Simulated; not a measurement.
## Geometry relaxation of GeN2H4 (charge −1)

System: GeN2H4, charge −1, multiplicity 2.
Method: PBE0/def2-SVP, UKS.

The geometry comes from this level: PBE0-D4/def2-TZVP. Figures and captions count atoms from 1; the log counts them from 0 in places.

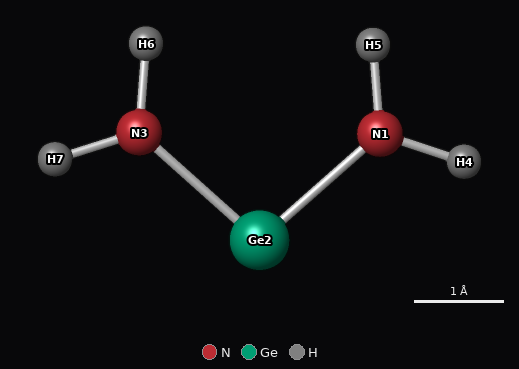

Fig. 1: The input geometry (ball-and-stick view, seen on its broad side; atoms are numbered from 1 in the order of the input). Sticks mark near contacts. Bond lengths as drawn: Ge–N 1.83 Å and H–N 1.01 Å.

**The input**
```yaml
crystal:
  periodic: [false, false, false]
  atoms:
    - {symbol: "N", position_ang: [-1.179700, 0.092100, -0.683900]}
    - {symbol: Ge, position_ang: [-0.069700, -1.237600, -0.102500]}
    - {symbol: N, position_ang: [1.194700, -0.165000, 0.665000]}
    - {symbol: H, position_ang: [-2.029900, -0.124000, -1.176400]}
    - {symbol: H, position_ang: [-1.047800, 1.084700, -0.566600]}
    - {symbol: H, position_ang: [1.191600, 0.842500, 0.702200]}
    - {symbol: H, position_ang: [2.002000, -0.560700, 1.116500]}
basis:
  gaussian: {orbitals: def2-SVP}
total_charge: -1
magnetization: {spin_polarized: true, initial_magnetization: 1}
hamiltonian: {xc: pbe0}
relax: {}
```

Hardware: 1 thread of Arm Neoverse V1, 24 GiB of memory available, shared host.

Launched with:
```bash
dft run molecule.yaml --threads 1 --pin off --max-ram 3480MiB --events-out events.jsonl --progress --plain --runs-dir runs
```

**Log**
```
The last accepted step is kept in runs//last_step.txt (removed where the run ends without a failure and the disk answers)
Functional definition: PBE0
  name "PBE0"
  parameter a = 0.25
  parameter kappa = 0.804
  parameter beta = 0.06672455060314922
  exchange = (1 - a)*pbe_x(kappa = kappa, mu = beta*pi^2/3) + a*exact_x
  correlation = pbe_c(beta = beta)
874 factors; integrals over basis functions are off by at most 4.1e-4 eV
mean field evaluation 1: about -59539.7252 eV, gradient 2.7e1 eV
mean field evaluation 2: about -59537.6077 eV, gradient 3.5e1 eV
mean field evaluation 4: about -59542.3771 eV, gradient 3.9e-1 eV
mean field evaluation 8: about -59542.3946 eV, gradient 4.4e-2 eV
mean field evaluation 16: about -59542.3946 eV, gradient 4.2e-5 eV
mean field -59542.39459984 eV, -2188.1426422596 hartree, gradient 4.2e-5 eV, S^2 0.753957; 2 other end points of the search recorded, 0 dependent functions left out
the calculation of the forces begins
reference -59542.39462170 eV, -2188.1426430630 hartree; 26, 25 occupied and 54, 55 virtual orbitals, 874 factors
relax step   1: F+E_penalty+E_count = -59542.39459984 eV  Δ(F+E_penalty+E_count) = +0.000e0 eV  max|allowed force component| = 3.000e0 eV/Å  Δτ_max = 0.0000 Å  (38 SCF iters, accepted)
these checks for a lower state are left out or cut short: starts, cluster_reference, orbital_swaps, neighbouring_geometries, increment
874 factors; integrals over basis functions are off by at most 4.3e-4 eV
mean field -59542.56371027 eV, -2188.1488569530 hartree, gradient 2.3e-5 eV, S^2 0.753761; 0 other end points of the search recorded, 0 dependent functions left out
[... from here on the field's lines of each further geometry are left out, up to the last ...]
relax step   2: F+E_penalty+E_count = -59542.56371027 eV  Δ(F+E_penalty+E_count) = -1.691e-1 eV  max|allowed force component| = 1.074e0 eV/Å  Δτ_max = 0.0942 Å  (32 SCF iters, accepted)
relax step   3: F+E_penalty+E_count = -59542.61515001 eV  Δ(F+E_penalty+E_count) = -5.144e-2 eV  max|allowed force component| = 1.740e-1 eV/Å  Δτ_max = 0.0680 Å  (33 SCF iters, accepted)
relax step   4: F+E_penalty+E_count = -59542.65271169 eV  Δ(F+E_penalty+E_count) = -3.756e-2 eV  max|allowed force component| = 1.329e0 eV/Å  Δτ_max = 0.1961 Å  (35 SCF iters, accepted)
relax step   5: F+E_penalty+E_count = -59542.95216524 eV  Δ(F+E_penalty+E_count) = -2.995e-1 eV  max|allowed force component| = 8.570e-1 eV/Å  Δτ_max = 0.1989 Å  (36 SCF iters, accepted)
relax step   6: F+E_penalty+E_count = -59542.98694711 eV  Δ(F+E_penalty+E_count) = -3.478e-2 eV  max|allowed force component| = 4.565e-1 eV/Å  Δτ_max = 0.1728 Å  (32 SCF iters, accepted)
relax step   7: F+E_penalty+E_count = -59543.05702556 eV  Δ(F+E_penalty+E_count) = -7.008e-2 eV  max|allowed force component| = 2.228e-1 eV/Å  Δτ_max = 0.1717 Å  (32 SCF iters, accepted)
relax step   8: F+E_penalty+E_count = -59543.08334790 eV  Δ(F+E_penalty+E_count) = -2.632e-2 eV  max|allowed force component| = 3.192e-1 eV/Å  Δτ_max = 0.1964 Å  (32 SCF iters, accepted)
relax step   9: F+E_penalty+E_count = -59543.05345344 eV  Δ(F+E_penalty+E_count) = +2.989e-2 eV  max|allowed force component| = 1.073e0 eV/Å  Δτ_max = 0.1936 Å  (33 SCF iters, rejected (line search))
relax step  10: F+E_penalty+E_count = -59543.09433607 eV  Δ(F+E_penalty+E_count) = -1.099e-2 eV  max|allowed force component| = 2.178e-1 eV/Å  Δτ_max = 0.0964 Å  (32 SCF iters, accepted)
relax step  11: F+E_penalty+E_count = -59543.10037431 eV  Δ(F+E_penalty+E_count) = -6.038e-3 eV  max|allowed force component| = 4.095e-2 eV/Å  Δτ_max = 0.1000 Å  (32 SCF iters, accepted)
relax step  12: F+E_penalty+E_count = -59543.10143789 eV  Δ(F+E_penalty+E_count) = -1.064e-3 eV  max|allowed force component| = 4.468e-2 eV/Å  Δτ_max = 0.0831 Å  (32 SCF iters, accepted)
relax step  13: F+E_penalty+E_count = -59543.10192952 eV  Δ(F+E_penalty+E_count) = -4.916e-4 eV  max|allowed force component| = 4.830e-2 eV/Å  Δτ_max = 0.0242 Å  (30 SCF iters, accepted)
relax step  14: F+E_penalty+E_count = -59543.10231064 eV  Δ(F+E_penalty+E_count) = -3.811e-4 eV  max|allowed force component| = 1.492e-2 eV/Å  Δτ_max = 0.0214 Å  (30 SCF iters, accepted)
relax step  15: F+E_penalty+E_count = -59543.10246294 eV  Δ(F+E_penalty+E_count) = -1.523e-4 eV  max|allowed force component| = 2.891e-2 eV/Å  Δτ_max = 0.0299 Å  (30 SCF iters, accepted)
relax step  16: F+E_penalty+E_count = -59543.10254023 eV  Δ(F+E_penalty+E_count) = -7.729e-5 eV  max|allowed force component| = 1.884e-2 eV/Å  Δτ_max = 0.0188 Å  (30 SCF iters, accepted)
relax step  17: F+E_penalty+E_count = -59543.10257294 eV  Δ(F+E_penalty+E_count) = -3.270e-5 eV  max|allowed force component| = 1.371e-2 eV/Å  Δτ_max = 0.0119 Å  (28 SCF iters, accepted)
the calculation of the forces begins
reference -59543.10259932 eV, -2188.1686607604 hartree; 26, 25 occupied and 54, 55 virtual orbitals, 874 factors
relax step  18: F+E_penalty+E_count = -59543.10257839 eV  Δ(F+E_penalty+E_count) = -5.452e-6 eV  max|allowed force component| = 3.705e-3 eV/Å  Δτ_max = 0.0024 Å  (26 SCF iters, accepted)
```

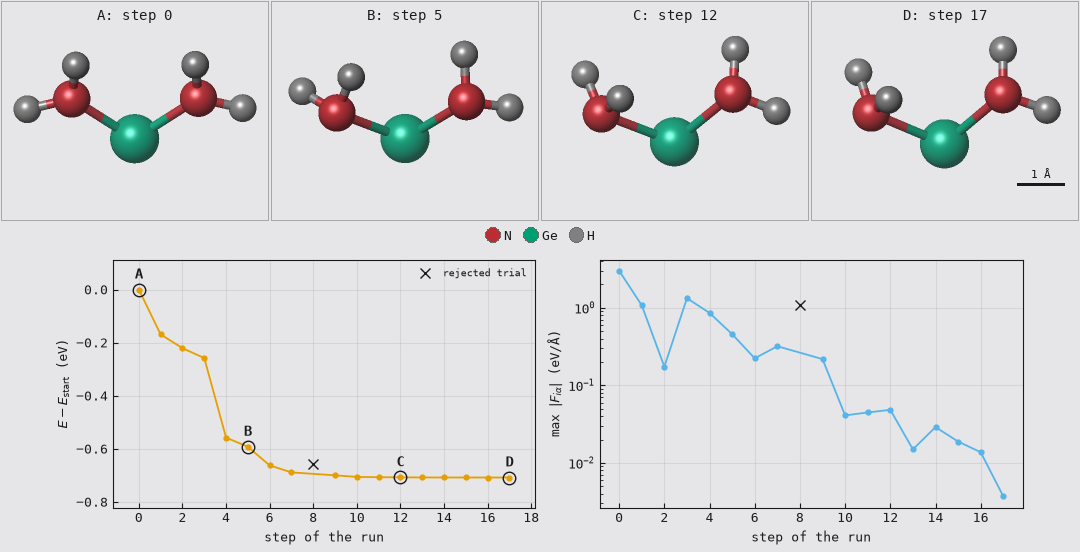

Fig. 2: Frames of the relaxation (ball-and-stick view, seen at a tilt) above the curves, on which the letters mark them (the first geometry is step 0 here and step 1 in the log).

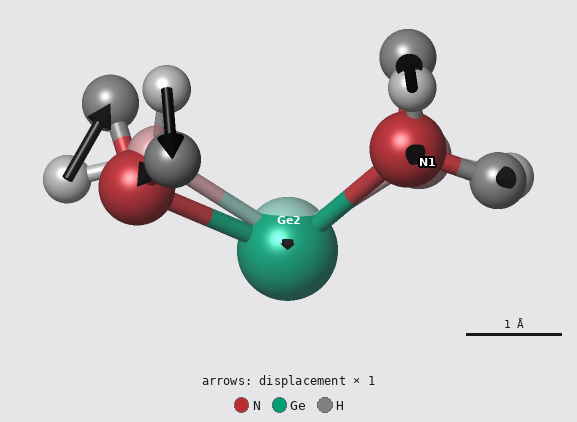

Fig. 3: Start (faint) and end (solid) with the displacements as black arrows, at true length (ball-and-stick view, seen at a tilt). The two geometries are laid on each other by the best rigid fit. Over 17 geometry steps the energy falls by 0.708 eV. Largest force component: 3 eV/Å at the start, 0.0037 eV/Å at the end. The line search rejected the trial step at point 8 (counted from 0) and went back. The largest move after the best rigid fit is that of H7, 0.93 Å. Largest moves by element: H 0.93 Å, N 0.39 Å, Ge 0.11 Å. Distances before and after: N1–Ge2 1.827 → 1.988 Å, Ge2–N3 1.827 → 1.966 Å, N1–H4 1.006 → 1.024 Å, N1–H5 1.008 → 1.025 Å. Among the angles that change: Ge2–N3–H6 126.9° → 103.4°, Ge2–N1–H5 126.9° → 108.6°, Ge2–N1–H4 120.9° → 108.0°. (Atoms are counted from 1 in the order of the input.)

```
874 factors; integrals over basis functions are off by at most 5.7e-4 eV
mean field -59543.10257839 eV, -2188.1686599912 hartree, gradient 2.3e-5 eV, S^2 0.754398; 1 other end points of the search recorded, 0 dependent functions left out
the calculation of the forces begins
reference -59543.10259932 eV, -2188.1686607604 hartree; 26, 25 occupied and 54, 55 virtual orbitals, 874 factors
Total energy: -59543.10259932 eV, -2188.1686607604 hartree
Atom 0 at    -1.002408     0.333773    -0.707376 Å, force    -0.003705    -0.000039     0.001058 eV/Å
Atom 1 at    -0.047489    -1.324461    -0.167632 Å, force     0.001520     0.000478     0.000400 eV/Å
Atom 2 at     1.523166    -0.351516     0.505202 Å, force    -0.002148     0.001104    -0.002845 eV/Å
Atom 3 at    -1.811011     0.062770    -1.274835 Å, force     0.002312     0.000764     0.000626 eV/Å
Atom 4 at    -1.420340     0.756923     0.127956 Å, force     0.001545    -0.000718    -0.001572 eV/Å
Atom 5 at     1.488297     0.538345    -0.003863 Å, force     0.000245    -0.001818     0.000487 eV/Å
Atom 6 at     1.330985    -0.083834     1.474847 Å, force     0.000232     0.000229     0.001847 eV/Å
Dipole moment:    -0.352732     0.295953     0.180660 e Å
```

**Trajectory as extended XYZ (Å, eV, eV/Å), 18 frames, from step=1 to step=18**
```
7
Properties=species:S:1:pos:R:3:forces:R:3 step=1 energy=-59542.39460
N    -1.1797    0.0921   -0.6839   -0.9017   1.3202  -0.4679
Ge   -0.0697   -1.2376   -0.1025   -0.1932  -2.9997  -0.2315
N     1.1947   -0.1650    0.6650    1.0630   1.1079   0.6501
H    -2.0299   -0.1240   -1.1764   -0.2005  -0.0101  -0.1134
H    -1.0478    1.0847   -0.5666    0.0026   0.3192   0.0180
H     1.1916    0.8425    0.7022    0.0371   0.3150   0.0330
H     2.0020   -0.5607    1.1165    0.1928  -0.0525   0.1117
7
Properties=species:S:1:pos:R:3:forces:R:3 step=2 energy=-59542.56371
N    -1.1650    0.0919   -0.6788   -0.5540   0.5633  -0.3176
Ge   -0.0749   -1.3312   -0.1111   -0.0726  -1.0737  -0.0766
N     1.1826   -0.1624    0.6557    0.6340   0.4325   0.3695
H    -2.0294   -0.0812   -1.1733   -0.0642   0.0591  -0.0294
H    -1.0007    1.0823   -0.5347    0.0139  -0.0162   0.0221
H     1.1447    0.8511    0.6711   -0.0217  -0.0103  -0.0136
H     2.0039   -0.5184    1.1254    0.0647   0.0453   0.0455
7
Properties=species:S:1:pos:R:3:forces:R:3 step=3 energy=-59542.61515
N    -1.1933    0.0973   -0.7242    0.0121   0.1740  -0.1576
Ge   -0.0707   -1.3507   -0.1225   -0.0320  -0.1373   0.0371
N     1.2315   -0.1665    0.6653    0.1431   0.0493   0.0233
H    -2.0794   -0.0658   -1.1889    0.0462  -0.0022   0.0714
H    -1.0513    1.0836   -0.5232   -0.0396  -0.1008   0.0714
H     1.1956    0.8478    0.6595   -0.0081  -0.0268  -0.0097
H     2.0288   -0.5136    1.1884   -0.1217   0.0438  -0.0358
7
Properties=species:S:1:pos:R:3:forces:R:3 step=4 energy=-59542.65271
N    -1.1432    0.1101   -0.8398   -0.3620   1.2506  -0.0858
Ge   -0.0476   -1.3750   -0.1763   -0.0080   0.4149   0.2602
N     1.2811   -0.1677    0.6078    0.8662  -0.6857   0.7092
H    -2.1212   -0.0509   -1.1333    0.6398  -0.0931   0.3302
H    -1.1127    1.0641   -0.3941   -0.0352  -1.3287  -0.2364
H     1.2668    0.8471    0.5286   -0.0044  -0.1353   0.0548
H     1.9381   -0.4957    1.3614   -1.0965   0.5773  -1.0322
7
Properties=species:S:1:pos:R:3:forces:R:3 step=5 energy=-59542.95217
N    -1.0454    0.1867   -0.8887   -0.2800   0.7655   0.2073
Ge   -0.1379   -1.3138   -0.0109   -0.0955   0.1049   0.1507
N     1.3929   -0.1910    0.4449    0.5124   0.1745   0.2640
H    -1.9903   -0.0863   -1.1897    0.2481   0.0637   0.1618
H    -1.1869    1.0097   -0.2547    0.0334  -0.8570  -0.4316
H     1.1686    0.8137    0.5338    0.0195  -0.5295   0.0851
H     1.8602   -0.4871    1.3196   -0.4380   0.2779  -0.4373
7
Properties=species:S:1:pos:R:3:forces:R:3 step=6 energy=-59542.98695
N    -1.0114    0.2334   -0.8601    0.0515   0.0556  -0.0970
Ge   -0.1317   -1.3331   -0.0311    0.0229   0.3538   0.1108
N     1.4580   -0.2460    0.4049    0.2623   0.0378   0.2818
H    -1.9310   -0.0371   -1.1937   -0.2746  -0.3428  -0.3361
H    -1.2688    0.9466   -0.1778    0.2112   0.1236   0.4066
H     1.2006    0.7400    0.4338   -0.2641   0.2286  -0.4317
H     1.7455   -0.3719    1.3783   -0.0092  -0.4565   0.0657
7
Properties=species:S:1:pos:R:3:forces:R:3 step=7 energy=-59543.05703
N    -1.0182    0.2848   -0.8186   -0.1896   0.1406   0.0848
Ge   -0.1407   -1.2902   -0.0021    0.0864   0.0765   0.0372
N     1.5088   -0.2804    0.4151   -0.0128   0.0724   0.2159
H    -1.8726   -0.0292   -1.2911    0.1266  -0.0625  -0.0389
H    -1.3886    0.8851   -0.0713    0.0919  -0.0643  -0.0016
H     1.2796    0.7119    0.3006   -0.0567  -0.0126  -0.2228
H     1.6929   -0.3500    1.4218   -0.0456  -0.1502  -0.0746
7
Properties=species:S:1:pos:R:3:forces:R:3 step=8 energy=-59543.08335
N    -0.9827    0.3309   -0.7289   -0.1855  -0.1374  -0.0519
Ge   -0.1295   -1.3162   -0.0071    0.1225   0.2126  -0.0453
N     1.5112   -0.3103    0.4232   -0.0583   0.0872   0.0840
H    -1.7496    0.0248   -1.3415    0.0744   0.1439   0.1302
H    -1.4512    0.8116    0.0485   -0.0260  -0.0656  -0.1032
H     1.2921    0.6501    0.1146    0.0402  -0.3192   0.0846
H     1.5709   -0.2589    1.4454    0.0328   0.0786  -0.0983
7
Properties=species:S:1:pos:R:3:forces:R:3 step=9 energy=-59543.05345 accepted=F
N    -1.0235    0.3640   -0.6903   -0.3358   0.0328   0.0671
Ge   -0.0886   -1.2763   -0.0508   -0.2210  -0.2770  -0.0828
N     1.5558   -0.3618    0.4679   -0.1339   1.0730   0.3690
H    -1.7409    0.0615   -1.3729    0.2931   0.1612   0.3874
H    -1.5654    0.7506    0.1026    0.1453  -0.1571  -0.3890
H     1.4265    0.5736   -0.0019    0.1999  -0.8739   0.7007
H     1.4973   -0.1796    1.4997    0.0524   0.0411  -1.0523
7
Properties=species:S:1:pos:R:3:forces:R:3 step=10 energy=-59543.09434
N    -1.0096    0.3392   -0.7111   -0.1368  -0.0185  -0.0339
Ge   -0.1225   -1.3009   -0.0241    0.0989   0.1073  -0.0059
N     1.5282   -0.3305    0.4425   -0.0358   0.0773   0.0520
H    -1.7496    0.0419   -1.3576    0.0748   0.0575   0.0823
H    -1.5211    0.7862    0.0586    0.0253  -0.0422  -0.0529
H     1.3794    0.6234    0.0838   -0.0261  -0.2178   0.0575
H     1.5563   -0.2273    1.4622   -0.0004   0.0364  -0.0990
7
Properties=species:S:1:pos:R:3:forces:R:3 step=11 energy=-59543.10037
N    -1.0047    0.3430   -0.6991   -0.0210   0.0083   0.0002
Ge   -0.0919   -1.3081   -0.0744   -0.0034  -0.0228  -0.0020
N     1.5283   -0.3422    0.4664    0.0374  -0.0409   0.0001
H    -1.7537    0.0589   -1.3371   -0.0044   0.0242   0.0167
H    -1.5007    0.7675    0.0920    0.0035  -0.0180  -0.0254
H     1.4056    0.5787    0.0335   -0.0017   0.0143   0.0166
H     1.4782   -0.1658    1.4730   -0.0104   0.0349  -0.0062
7
Properties=species:S:1:pos:R:3:forces:R:3 step=12 energy=-59543.10144
N    -1.0027    0.3392   -0.6897   -0.0005  -0.0007   0.0064
Ge   -0.0737   -1.3225   -0.1037    0.0013   0.0447  -0.0179
N     1.5327   -0.3502    0.4841   -0.0162  -0.0087  -0.0318
H    -1.7628    0.0857   -1.3275    0.0143  -0.0314   0.0107
H    -1.4876    0.7439    0.1177    0.0055   0.0083   0.0019
H     1.4426    0.5506    0.0003   -0.0007  -0.0270   0.0306
H     1.4126   -0.1147    1.4731   -0.0038   0.0148   0.0001
7
Properties=species:S:1:pos:R:3:forces:R:3 step=13 energy=-59543.10193
N    -1.0044    0.3389   -0.6988    0.0036   0.0087   0.0148
Ge   -0.0680   -1.3183   -0.1175   -0.0163  -0.0119  -0.0112
N     1.5330   -0.3505    0.4876   -0.0255   0.0216   0.0200
H    -1.7787    0.0729   -1.3145    0.0167  -0.0156   0.0098
H    -1.4711    0.7540    0.1144    0.0054   0.0012  -0.0046
H     1.4462    0.5514    0.0060    0.0157  -0.0039   0.0195
H     1.4043   -0.1164    1.4771    0.0004   0.0000  -0.0483
7
Properties=species:S:1:pos:R:3:forces:R:3 step=14 energy=-59543.10231
N    -1.0038    0.3400   -0.6983    0.0061  -0.0149  -0.0148
Ge   -0.0645   -1.3195   -0.1315    0.0041   0.0099   0.0026
N     1.5297   -0.3515    0.4913   -0.0038  -0.0024   0.0003
H    -1.7830    0.0669   -1.3043   -0.0017   0.0062   0.0043
H    -1.4625    0.7557    0.1186   -0.0035   0.0015   0.0098
H     1.4603    0.5479    0.0033    0.0026   0.0014  -0.0029
H     1.3850   -0.1075    1.4752   -0.0038  -0.0017   0.0006
7
Properties=species:S:1:pos:R:3:forces:R:3 step=15 energy=-59543.10246
N    -1.0034    0.3386   -0.7005   -0.0017  -0.0117  -0.0079
Ge   -0.0566   -1.3214   -0.1487    0.0053   0.0076   0.0041
N     1.5282   -0.3529    0.4982   -0.0143   0.0202   0.0205
H    -1.7938    0.0656   -1.2922    0.0019   0.0083   0.0065
H    -1.4472    0.7548    0.1248    0.0009  -0.0026   0.0000
H     1.4756    0.5412   -0.0025    0.0041  -0.0116   0.0057
H     1.3583   -0.0939    1.4752    0.0038  -0.0103  -0.0289
7
Properties=species:S:1:pos:R:3:forces:R:3 step=16 energy=-59543.10254
N    -1.0035    0.3366   -0.7040   -0.0033  -0.0049   0.0001
Ge   -0.0511   -1.3225   -0.1605    0.0051   0.0029   0.0029
N     1.5264   -0.3529    0.5029   -0.0146   0.0188   0.0082
H    -1.8038    0.0637   -1.2823    0.0030   0.0057   0.0043
H    -1.4336    0.7556    0.1274    0.0028  -0.0034  -0.0044
H     1.4858    0.5383   -0.0040    0.0029  -0.0122   0.0055
H     1.3410   -0.0867    1.4748    0.0041  -0.0068  -0.0166
7
Properties=species:S:1:pos:R:3:forces:R:3 step=17 energy=-59543.10257
N    -1.0018    0.3341   -0.7068   -0.0137   0.0008   0.0036
Ge   -0.0482   -1.3246   -0.1659    0.0025   0.0010   0.0005
N     1.5236   -0.3515    0.5044   -0.0054   0.0035   0.0063
H    -1.8093    0.0632   -1.2761    0.0073   0.0032   0.0044
H    -1.4217    0.7568    0.1280    0.0051  -0.0042  -0.0086
H     1.4859    0.5387   -0.0040    0.0014  -0.0018   0.0004
H     1.3327   -0.0846    1.4748    0.0028  -0.0024  -0.0066
7
Properties=species:S:1:pos:R:3:forces:R:3 step=18 energy=-59543.10258
N    -1.0024    0.3338   -0.7074   -0.0037   0.0000   0.0011
Ge   -0.0475   -1.3245   -0.1676    0.0015   0.0005   0.0004
N     1.5232   -0.3515    0.5052   -0.0021   0.0011  -0.0028
H    -1.8110    0.0628   -1.2748    0.0023   0.0008   0.0006
H    -1.4203    0.7569    0.1280    0.0015  -0.0007  -0.0016
H     1.4883    0.5383   -0.0039    0.0002  -0.0018   0.0005
H     1.3310   -0.0838    1.4748    0.0002   0.0002   0.0018
```

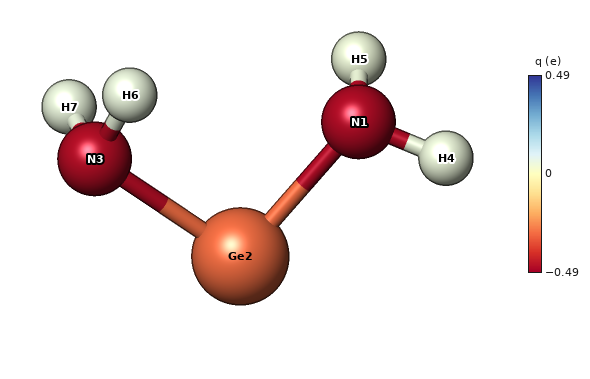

Fig. 4: Mulliken charges, as the colour of each atom (ball-and-stick view, seen on its broad side; atoms are numbered from 1 in the order of the input). By element: N −0.46, Ge −0.29 and H +0.05 to +0.06 e.

**Results in brief**

| quantity | value |
| --- | --- |
| outcome | converged |
| total energy | −2188.168661 hartree |
| basis functions | 80 |
| largest force | 0.004 eV/Å |
| ⟨S²⟩ | 0.754 |
| SCF solution under orbital rotations | stable |
| wall time | 89 s |
| peak memory | 0.21 GiB |
